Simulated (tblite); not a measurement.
# Geometry relaxation of BN₃H₆

BN₃H₆, computed with GFN2-xTB geometry optimisation, gas phase (tblite 0.8.0).

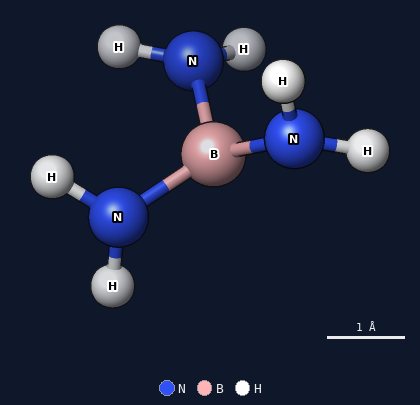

Figure 1. The input geometry (ball-and-stick view, seen at a tilt). Bond lengths as drawn: B–N 1.55 to 1.56 Å and H–N 1.00 to 1.03 Å.

### Input file
```
{"job": {"kind": "relax", "xc": "GFN2-xTB", "basis": "xTB"}, "charge": 0, "multiplicity": 1}
N      1.031114    -1.116427     2.016145
B      0.186895    -0.704664     0.774684
N     -1.350798    -0.700055     0.976637
N      0.765335     0.461569    -0.093172
H      1.778266    -1.780879     1.829822
H      1.236571    -0.403881     2.686123
H     -1.794531     0.224267     1.039751
H     -1.851281    -1.413502     0.464626
H      0.087910     1.153703    -0.386129
H      1.497526     0.216260    -0.745009
```

The first line tells a small driver script what to run in tblite; the rest is the geometry in Å.

Run as:
```bash
OMP_NUM_THREADS=1 python <driver script> task.json out
```

### The program's output
```
step      E/eV     max force
  0    -354.59453    3.633
  1    -355.02510    2.440
  2    -355.35217    1.683
  3    -355.41823    0.586
  4    -355.45113    0.579
  5    -355.51150    0.844
  6    -355.63725    1.674
  7    -355.71478    1.307
  8    -355.78765    0.801
  9    -355.86326    1.001
 10    -355.90870    1.037
 11    -355.96525    0.902
 12    -356.04147    0.812
 13    -356.13028    0.947
 14    -356.25249    0.816
 15    -356.33754    0.871
 16    -356.35308    0.913
 17    -356.38821    1.616
 18    -356.43631    0.469
 19    -356.46426    0.572
 20    -356.49267    0.573
 21    -356.52472    0.591
 22    -356.57590    0.668
 23    -356.62098    0.646
 24    -356.64288    1.069
 25    -356.66101    1.068
 26    -356.68278    0.485
 27    -356.70458    0.588
 28    -356.73108    0.630
 29    -356.74591    0.314
 30    -356.75420    0.314
 31    -356.76282    0.270
 32    -356.77468    0.302
 33    -356.78928    0.365
 34    -356.79885    0.353
 35    -356.80705    0.311
 36    -356.81053    0.146
 37    -356.81418    0.130
 38    -356.81611    0.150
 39    -356.81820    0.224
 40    -356.81979    0.151
 41    -356.82113    0.121
 42    -356.82228    0.129
 43    -356.82310    0.079
 44    -356.82354    0.087
 45    -356.82389    0.055
 46    -356.82431    0.044
 47    -356.82451    0.039
 48    -356.82464    0.034
 49    -356.82477    0.027
 50    -356.82486    0.020
 51    -356.82490    0.012
 52    -356.82491    0.007
```

### Trajectory as extended XYZ (Å, eV, eV/Å), 11 of the 27 frames kept, from step=0 to step=52
```
10
Properties=species:S:1:pos:R:3:forces:R:3 step=0 energy=-354.59453
N     1.0311   -1.1164    2.0161   -1.2600  -1.0880  -2.5420
B     0.1869   -0.7047    0.7747   -0.2220   3.1910   1.7220
N    -1.3508   -0.7001    0.9766    2.1540   0.0860  -0.1150
N     0.7653    0.4616   -0.0932   -1.0180  -2.4990   1.4980
H     1.7783   -1.7809    1.8298   -0.0550   0.6050   0.3180
H     1.2366   -0.4039    2.6861    0.1720   0.0800  -0.2430
H    -1.7945    0.2243    1.0398    0.2690  -0.9350  -0.5870
H    -1.8513   -1.4135    0.4646   -0.1230   0.4660   0.2400
H     0.0879    1.1537   -0.3861    0.2760  -0.3900  -0.4720
H     1.4975    0.2163   -0.7450   -0.1930   0.4840   0.1800
10
Properties=species:S:1:pos:R:3:forces:R:3 step=6 energy=-355.63725
N     0.9544   -1.2155    1.9428   -0.2940  -0.6850  -1.0370
B     0.1705   -0.4918    0.9463   -0.2830  -0.2170  -1.0160
N    -1.2749   -0.6357    1.0508    0.0300   0.4840   0.4410
N     0.6625    0.3620   -0.0984    0.4980  -0.8700   0.8320
H     1.7963   -1.7256    1.7377    0.1410   0.0250  -0.3640
H     1.1895   -0.4950    2.5631    0.4210   0.8280   1.3920
H    -1.8044    0.2056    0.9131   -0.1770   0.2240  -0.2810
H    -1.7260   -1.3828    0.5622    0.0700  -0.3030   0.1770
H     0.0640    1.0489   -0.4920   -0.2850   0.2160  -0.5020
H     1.5552    0.2661   -0.5621   -0.1210   0.2970   0.3580
10
Properties=species:S:1:pos:R:3:forces:R:3 step=10 energy=-355.90870
N     0.9412   -1.2519    1.8832    0.4030   0.6940   0.4530
B     0.1286   -0.5021    0.9186    0.0730  -0.0150   0.4390
N    -1.3033   -0.5431    1.1395   -0.1470  -0.1190  -0.3270
N     0.6468    0.3248   -0.0784   -0.1230   0.4020  -0.4780
H     1.8119   -1.6897    1.6033   -0.1110   0.2240  -0.1820
H     1.1768   -0.5468    2.6064   -0.2360  -0.9370  -0.3780
H    -1.8415    0.2451    0.7985    0.0570  -0.1670  -0.1410
H    -1.6188   -1.3909    0.6822   -0.3850   0.1060   0.4840
H     0.0466    0.9622   -0.5955    0.3440  -0.3400   0.0660
H     1.5987    0.3290   -0.3943    0.1240   0.1520   0.0630
10
Properties=species:S:1:pos:R:3:forces:R:3 step=16 energy=-356.35308
N     1.0116   -1.1406    1.7617   -0.1800  -0.0540   0.6710
B     0.0927   -0.3608    0.9837   -0.0780  -0.5990  -0.2930
N    -1.3362   -0.4308    1.1132    0.0250  -0.2030  -0.0670
N     0.6904    0.2747   -0.1260   -0.0220   0.3790  -0.0310
H     1.8263   -1.4451    1.2458    0.0510   0.2890   0.6240
H     1.1178   -1.0417    2.7726   -0.0100  -0.3650  -0.8370
H    -1.8674    0.1624    0.4848    0.0280  -0.3850   0.1900
H    -1.7647   -1.3465    1.2544    0.1910   0.7720   0.1010
H     0.1676    0.6896   -0.8765    0.1370   0.1760  -0.0100
H     1.6491    0.5752   -0.0502   -0.1430  -0.0110  -0.3480
10
Properties=species:S:1:pos:R:3:forces:R:3 step=20 energy=-356.49267
N     0.9972   -1.1485    1.7852    0.1730  -0.2290  -0.0230
B     0.1031   -0.4258    0.9309    0.0420   0.1970  -0.0770
N    -1.3120   -0.4642    1.0727   -0.2700  -0.2230  -0.0140
N     0.6902    0.3231   -0.1328   -0.0250   0.0620  -0.0100
H     1.8579   -1.3859    1.3240    0.2650   0.1060   0.2220
H     1.1124   -1.1201    2.7882   -0.4150  -0.0370  -0.3930
H    -1.8738    0.1232    0.4818    0.0140   0.0250  -0.1070
H    -1.8339   -1.2927    1.3322    0.3940   0.3250   0.1890
H     0.1803    0.7379   -0.9016    0.1300  -0.0960   0.3090
H     1.6657    0.5895   -0.1171   -0.3080  -0.1310  -0.0960
10
Properties=species:S:1:pos:R:3:forces:R:3 step=26 energy=-356.68278
N     1.0012   -1.2766    1.6943    0.1430   0.4630  -0.0060
B     0.1242   -0.4422    0.8933    0.0590  -0.1030  -0.2130
N    -1.2873   -0.4697    1.0267    0.3050  -0.0480   0.1290
N     0.6737    0.3809   -0.1252   -0.0760  -0.1020   0.0920
H     1.9926   -1.2251    1.4903   -0.2180   0.0660  -0.1510
H     0.9130   -1.2757    2.6967   -0.3540  -0.1780   0.0040
H    -1.8795    0.0543    0.4110   -0.0220  -0.0250  -0.0070
H    -1.7751   -1.1547    1.5684   -0.0360  -0.0380   0.0920
H     0.1759    0.7725   -0.9012   -0.2350   0.0170   0.0770
H     1.6482    0.5728   -0.1908    0.4340  -0.0530  -0.0180
10
Properties=species:S:1:pos:R:3:forces:R:3 step=32 energy=-356.77468
N     1.0255   -1.2338    1.6648   -0.1660   0.0850   0.1810
B     0.1608   -0.4593    0.8352   -0.0350  -0.0150   0.2210
N    -1.2428   -0.5113    1.0180   -0.0260  -0.0040   0.0190
N     0.7037    0.4012   -0.1401   -0.0490  -0.0320  -0.0570
H     2.0201   -1.0957    1.6149   -0.0620  -0.0060   0.1100
H     0.6969   -1.4190    2.5976    0.2120  -0.2100  -0.0460
H    -1.8607   -0.0214    0.4006   -0.0900   0.0210  -0.0100
H    -1.7268   -1.0646    1.7040    0.1800   0.0200  -0.1150
H     0.1258    0.8323   -0.8294   -0.0440   0.1750  -0.2240
H     1.6845    0.5081   -0.3021    0.0820  -0.0350  -0.0790
10
Properties=species:S:1:pos:R:3:forces:R:3 step=36 energy=-356.81053
N     1.0128   -1.1862    1.6950    0.1030   0.0810   0.0640
B     0.1685   -0.4255    0.8410    0.0350  -0.0350  -0.0150
N    -1.2336   -0.5290    1.0019    0.0240   0.0950  -0.0030
N     0.7057    0.3964   -0.1826    0.0020   0.0100   0.0190
H     2.0028   -1.0355    1.7371    0.0790   0.0320  -0.0770
H     0.6626   -1.5570    2.5578   -0.0700  -0.0970   0.0200
H    -1.8673   -0.0484    0.3933   -0.1260  -0.0320   0.0510
H    -1.6723   -1.0464    1.7420    0.0130   0.0510  -0.1290
H     0.1241    0.9112   -0.8183    0.0380  -0.0640   0.0060
H     1.6836    0.4567   -0.4038   -0.0970  -0.0420   0.0630
10
Properties=species:S:1:pos:R:3:forces:R:3 step=42 energy=-356.82228
N     1.0135   -1.1392    1.7235    0.0120  -0.0040   0.0130
B     0.1617   -0.4173    0.8496   -0.0210   0.0450   0.0000
N    -1.2420   -0.4887    1.0120   -0.0560  -0.0550   0.1020
N     0.7056    0.3794   -0.1855    0.0050   0.0090  -0.0130
H     2.0093   -1.0342    1.7009    0.0490   0.0010   0.0090
H     0.6849   -1.5895    2.5573   -0.0150  -0.0070  -0.0430
H    -1.8991   -0.0482    0.3967    0.0230  -0.0180   0.0120
H    -1.6673   -1.0635    1.7154   -0.0410   0.0310  -0.0450
H     0.1340    0.8861   -0.8335    0.0080  -0.0040  -0.0350
H     1.6864    0.4516   -0.3731    0.0360   0.0030  -0.0020
10
Properties=species:S:1:pos:R:3:forces:R:3 step=46 energy=-356.82431
N     1.0167   -1.1191    1.7314    0.0110   0.0180  -0.0110
B     0.1580   -0.4051    0.8574    0.0100  -0.0410   0.0040
N    -1.2475   -0.4827    1.0252    0.0180   0.0230  -0.0020
N     0.7080    0.3744   -0.1895   -0.0230   0.0120   0.0000
H     2.0150   -1.0299    1.6968   -0.0260  -0.0080   0.0190
H     0.6873   -1.6067    2.5429    0.0050  -0.0020  -0.0140
H    -1.9017   -0.0557    0.3972    0.0240  -0.0020  -0.0010
H    -1.6816   -1.0675    1.7132    0.0020  -0.0020   0.0100
H     0.1408    0.8782   -0.8441    0.0180   0.0030  -0.0220
H     1.6919    0.4504   -0.3670   -0.0400  -0.0020   0.0190
10
Properties=species:S:1:pos:R:3:forces:R:3 step=52 energy=-356.82491
N     1.0180   -1.1174    1.7301    0.0020  -0.0010  -0.0030
B     0.1577   -0.4061    0.8566   -0.0010   0.0000   0.0010
N    -1.2465   -0.4770    1.0323   -0.0020   0.0000   0.0020
N     0.7033    0.3758   -0.1906    0.0040   0.0000  -0.0010
H     2.0158   -1.0269    1.7025   -0.0030  -0.0010   0.0030
H     0.6857   -1.6145    2.5343    0.0010  -0.0030   0.0010
H    -1.8973   -0.0587    0.3953   -0.0010  -0.0010   0.0010
H    -1.6810   -1.0653    1.7175    0.0020   0.0050  -0.0030
H     0.1433    0.8770   -0.8532   -0.0020  -0.0060   0.0010
H     1.6879    0.4492   -0.3612    0.0010   0.0070  -0.0020
```

### Key numbers

```json
{"quantity": "outcome", "value": "converged"}
{"quantity": "total energy", "value": "−356.8249 eV"}
{"quantity": "hardware", "value": "1 CPU thread, shared host"}
{"quantity": "wall time", "value": "1.1 s"}
{"quantity": "peak memory", "value": "0.18 GiB"}
```

Hardware used: one thread of Arm Neoverse N1. The machine was shared with other jobs.
